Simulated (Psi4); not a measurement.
Single-point calculation, with input and output: NF3

NF3, SMILES FN(F)F, computed with PBE/STO-3G, RKS (Psi4 1.11).

The geometry comes from this level: PBE0-D4/def2-TZVP.

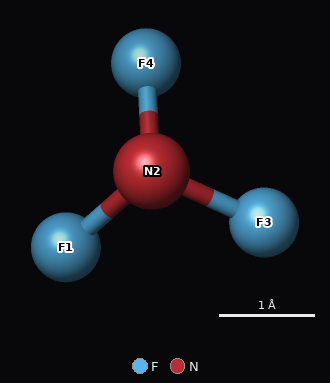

**Figure 1.** The input geometry (ball-and-stick view, seen on its broad side; atoms are numbered from 1 in the order of the input). Bond lengths as drawn: F–N 1.36 Å.

## Key numbers

| quantity | value |
| --- | --- |
| outcome | converged |
| total energy | −348.753655 hartree |
| basis functions | 20 |
| HOMO | −2.63 eV |
| LUMO | 5.06 eV |
| dipole moment | 0.62 D |
| hardware | 1 thread of Intel Xeon (Granite Rapids), 12 GiB of memory available, shared host |
| wall time | 3.9 s |
| peak memory | 0.32 GiB |

## Input file (calc.py)
```python
import psi4

psi4.set_memory(1600000000)
psi4.set_num_threads(1)
psi4.core.set_output_file('output.dat', False)

geom = psi4.geometry("""
F      1.16031074     0.00064251     2.01620549
N      0.66786701    -0.14012319    -0.50313958
F     -1.20239494    -1.90199045    -0.59004809
F     -0.62578281     2.04149003    -0.92301783
units bohr
symmetry c1
""")

psi4.set_options({
    'basis': 'STO-3G',
    'puream': True,
    'scf_type': 'pk',
    'dft_radial_points': 99,
    'dft_spherical_points': 590,
})

result = psi4.energy('pbe', molecule=geom)
print(f'pbe energy: {result:.10f} Eh')
```

Launched with:
```bash
python calc.py
```

## Log
```
=> Loading Basis Set <=

    Name: STO-3G
    Role: ORBITAL
    Keyword: BASIS

         ---------------------------------------------------------
                                   SCF
                              RKS Reference
                        1 Threads,   1525 MiB Core
         ---------------------------------------------------------

  ==> Geometry <==

    Molecular point group: c1
    Full point group: C1

    Geometry (in Bohr), charge = 0, multiplicity = 1:

       Center              X                  Y                   Z               Mass
    ------------   -----------------  -----------------  -----------------  -----------------
         F            1.207300827433    -0.009221397860     1.980805371842    18.998403162730
         N            0.714857097433    -0.149987097860    -0.538539698158    14.003074004430
         F           -1.155404852567    -1.911854357860    -0.625448208158    18.998403162730
         F           -0.578792722567     2.031626122140    -0.958417948158    18.998403162730

  Running in c1 symmetry.

  Rotational constants: A =      0.36200  B =      0.36198  C =      0.19811 [cm^-1]
  Rotational constants: A =  10852.55566  B =  10852.01151  C =   5939.18195 [MHz]
  Nuclear repulsion =  134.276059561418833

  Charge       = 0
  Multiplicity = 1
  Electrons    = 34
  Nalpha       = 17
  Nbeta        = 17

  ==> Algorithm <==

  SCF Algorithm Type is PK.
  DIIS enabled.
  MOM disabled.
  Fractional occupation disabled.
  Guess Type is SAD.
  Energy threshold   = 1.00e-06
  Density threshold  = 1.00e-06
  Integral threshold = 1.00e-12

  ==> Primary Basis <==

  Basis Set: STO-3G
    Blend: STO-3G
    Number of shells: 12
    Number of basis functions: 20
    Number of Cartesian functions: 20
    Spherical Harmonics?: true
    Max angular momentum: 1

  ==> DFT Potential <==

   => LibXC <=

    Version 7.1.2

   => Composite Functional: PBE <=

    PBE GGA Exchange-Correlation Functional

    Deriv               =              1
    GGA                 =           TRUE
    Meta                =          FALSE

    Exchange Hybrid     =          FALSE
    MP2 Hybrid          =          FALSE

   => Exchange Functionals <=

    1.0000     XC_GGA_X_PBE

   => Correlation Functionals <=

    1.0000     XC_GGA_C_PBE

   => LibXC Density Thresholds  <==

    XC_GGA_C_PBE:  1.00E-12
    XC_GGA_X_PBE:  1.00E-15

   => Molecular Quadrature <=

    Radial Scheme          =       TREUTLER
    Pruning Scheme         =           NONE
    Nuclear Scheme         =       TREUTLER

    Blocking Scheme        =         OCTREE
    BS radius alpha        =              1
    Pruning alpha          =              1
    Radial Points          =             99
    Spherical Points       =            590
    Total Points           =         218083
    Total Blocks           =           1671
    Max Points             =            256
    Max Functions          =             19
    Weights Tolerance      =       1.00E-15

  ==> Integral Setup <==

  Using in-core PK algorithm.
   Calculation information:
      Number of atoms:                   4
      Number of AO shells:              12
      Number of primitives:             36
      Number of atomic orbitals:        20
      Number of basis functions:        20

      Integral cutoff                 1.00e-12
      Number of threads:                 1

  Performing in-core PK
  Using 44310 doubles for integral storage.
  We computed 2800 shell quartets total.
  Whereas there are 3081 unique shell quartets.

  ==> DiskJK: Disk-Based J/K Matrices <==

    J tasked:                  Yes
    K tasked:                   No
    wK tasked:                  No
    Memory [MiB]:             1033
    Schwarz Cutoff:          1E-12

  Cached 100.0% of DFT collocation blocks in 0.108 [GiB].

  Minimum eigenvalue in the overlap matrix is 3.9007635911E-01.
  Reciprocal condition number of the overlap matrix is 2.2858936346E-01.
    Using symmetric orthogonalization.

  ==> Pre-Iterations <==

  SCF Guess: Superposition of Atomic Densities via on-the-fly atomic UHF (no occupation information).

   -------------------------
    Irrep   Nso     Nmo
   -------------------------
     A         20      20
   -------------------------
    Total      20      20
   -------------------------

  ==> Iterations <==

                        Total Energy        Delta E     RMS |[F,P]|

   @RKS iter SAD:  -347.95372995893052   -3.47954e+02   0.00000e+00
   @RKS iter   1:  -348.71022838541091   -7.56498e-01   1.26319e-02 ADIIS/DIIS
   @RKS iter   2:  -348.65175333970853    5.84750e-02   2.10894e-02 ADIIS/DIIS
   @RKS iter   3:  -348.75347017853676   -1.01717e-01   7.96214e-04 ADIIS/DIIS
   @RKS iter   4:  -348.75365511118105   -1.84933e-04   2.85836e-05 DIIS
   @RKS iter   5:  -348.75365535075019   -2.39569e-07   2.79301e-06 DIIS
   @RKS iter   6:  -348.75365535004141    7.08781e-10   3.08738e-06 DIIS
   @RKS iter   7:  -348.75365535312091   -3.07949e-09   2.65667e-08 DIIS
  Energy and wave function converged.

  ==> Post-Iterations <==

   Electrons on quadrature grid:
      Ntotal   =   34.0000000633 ; deviation = 6.328e-08

    Orbital Energies [Eh]
    ---------------------

    Doubly Occupied:

       1A    -23.999001     2A    -23.998825     3A    -23.998812
       4A    -13.979229     5A     -1.154926     6A     -1.007453
       7A     -1.007442     8A     -0.593790     9A     -0.405342
      10A     -0.405339    11A     -0.336817    12A     -0.199515
      13A     -0.199510    14A     -0.165541    15A     -0.165537
      16A     -0.155496    17A     -0.096680

    Virtual:

      18A      0.185859    19A      0.185867    20A      0.190774

    Final Occupation by Irrep:
              A
    DOCC [    17 ]
    NA   [    17 ]
    NB   [    17 ]

  @RKS Final Energy:  -348.75365535312091

   => Energetics <=

    Nuclear Repulsion Energy =            134.2760595614188333
    One-Electron Energy =                -755.1701615742624654
    Two-Electron Energy =                 310.2375895748531320
    DFT Exchange-Correlation Energy =     -38.0971429151303838
    Empirical Dispersion Energy =           0.0000000000000000
    VV10 Nonlocal Energy =                  0.0000000000000000
    Total Energy =                       -348.7536553531209051

Computation Completed

Properties will be evaluated at   0.000000,   0.000000,   0.000000 [a0]

Properties computed using the SCF density matrix

 Multipole Moments:

 ------------------------------------------------------------------------------------
     Multipole            Electronic (a.u.)      Nuclear  (a.u.)        Total (a.u.)
 ------------------------------------------------------------------------------------

 L = 1.  Multiply by 2.5417464519 to convert [e a0] to [Debye]
 Dipole X            :         -0.4550958            0.2619290           -0.1931669
 Dipole Y            :          0.0955228           -0.0549564            0.0405664
 Dipole Z            :          0.3428586           -0.1973249            0.1455337
 Magnitude           :                                                    0.2452328

 ------------------------------------------------------------------------------------

	total time  =          2 seconds =       0.03 minutes
```

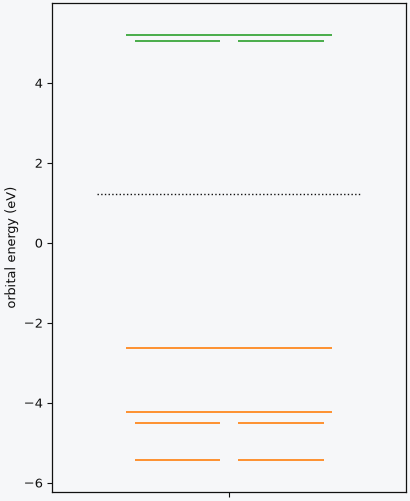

**Figure 2.** Orbital energies near the frontier; the dotted line parts filled from empty levels, and levels within 0.02 eV of each other stand side by side. Highest filled −2.63 eV, lowest empty 5.06 eV, 7.69 eV apart.
